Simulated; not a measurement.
# Cl2F2Ga2H2: what the fields show

The calculation's input:

```
crystal:
  periodic: [false, false, false]
  atoms:
    - {symbol: Cl, position_ang: [2.088323, 0.375360, 2.623493]}
    - {symbol: Cl, position_ang: [0.134473, -1.775057, -2.634589]}
    - {symbol: F, position_ang: [1.247369, 0.407641, -0.509713]}
    - {symbol: F, position_ang: [0.961858, -1.804286, 0.501023]}
    - {symbol: Ga, position_ang: [2.401225, -0.535545, 0.718278]}
    - {symbol: Ga, position_ang: [-0.189112, -0.863494, -0.731384]}
    - {symbol: H, position_ang: [-1.502081, -0.395159, -0.077243]}
    - {symbol: H, position_ang: [3.710478, -1.006067, 0.058215]}
basis:
  gaussian:
    orbitals: def2-SVPD
magnetization:
  spin_polarized: false
  initial_magnetization: 0
hamiltonian:
  xc: {name: PBE0}
output: {forces: true, orbitals: {seedname: orbitals}}
```

Run with:

```sh
dft run input.yaml --threads 2 --pin off --max-ram 6090MiB --events-out events.jsonl --progress --plain --runs-dir runs
```

Geometry: PBE0-D4/def2-SVP.

The calculation used an electronic-structure code, isolated molecule in a Gaussian basis; Kohn-Sham density functional theory, functional PBE0.

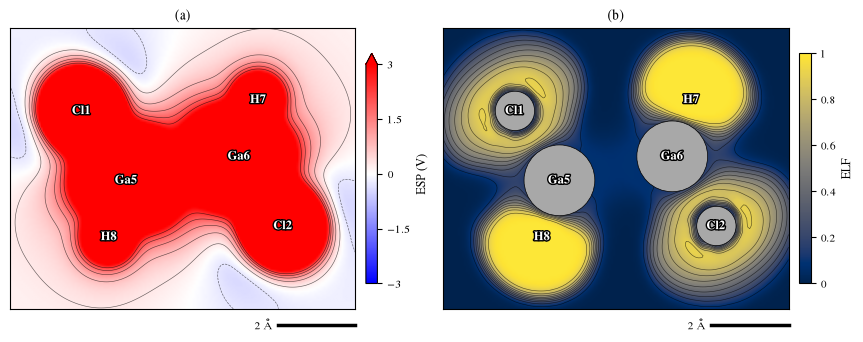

Figure 1. (a) electrostatic potential; (b) electron localisation function on the plane of atoms Cl1, Ga5 and H8. Grey discs cover the atomic cores in the ELF map.

Q: Interpret the plot.

A:
- The plane passes through Cl, Ga and H nuclei.
- Ga–Cl (2.13 Å): the ELF peaks at about 0.85 in the valence shell of Cl, 0.8 Å from its nucleus, and is about 0.55 at the midpoint.
- Ga–H (1.54 Å): the ELF climbs to about 1 towards the hydrogen.
- The ELF also peaks beside Cl2 and Cl1, away from the bonds: lone-pair regions.
- In this plane, outside the dense part of the molecule, the potential is most negative (−0.5 V) near Cl1 and Cl2.

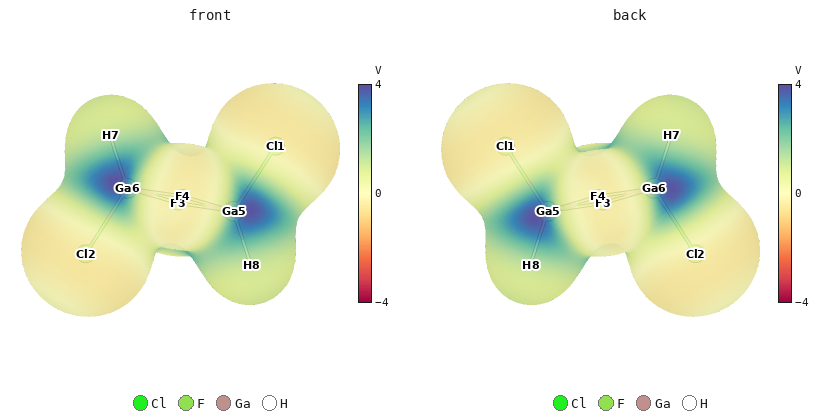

Figure 2. The molecular electrostatic potential painted on the density surface at 0.004 e/bohr³, seen from the front and from behind; red is negative and blue positive.

Q: Describe the electrostatic potential map.

A: The most negative region (about −0.4 V, or −9 kcal/mol for a unit charge) lies over Cl1 and Cl2, the most positive (about +3.8 V, or +88 kcal/mol for a unit charge) over Ga5 and Ga6. Cl1 shows a σ-hole: about +0.2 V at the tip opposite its bond, against about −0.4 V, or −9 kcal/mol for a unit charge on its flanks. Cl2 shows a σ-hole: about +0.2 V at the tip opposite its bond, against about −0.4 V, or −9 kcal/mol for a unit charge on its flanks.

Q: How polar is the molecule by this calculation?

A: Its dipole moment is zero.

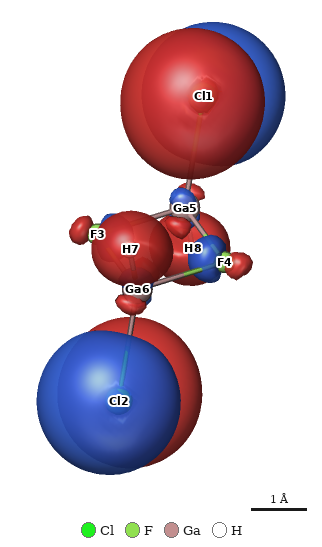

Figure 3. The HOMO−1 at ±0.06 Å⁻³ᐟ² (red and blue are the two phases), seen at an oblique angle.

Q: What is the character of this orbital?

A: By Hirshfeld shares it lies mainly on Cl1 (about 45 %) and Cl2 (about 45 %); it is gerade (even under inversion); largely a combination of lone pairs on Cl1 and Cl2. Its energy is −9.45 eV.

Timing: the run behind this (8 atoms in its input) needed 11 s (wall time) on 2 threads of Arm Neoverse V2. The host was shared, so the time is rough. The program was a development build.
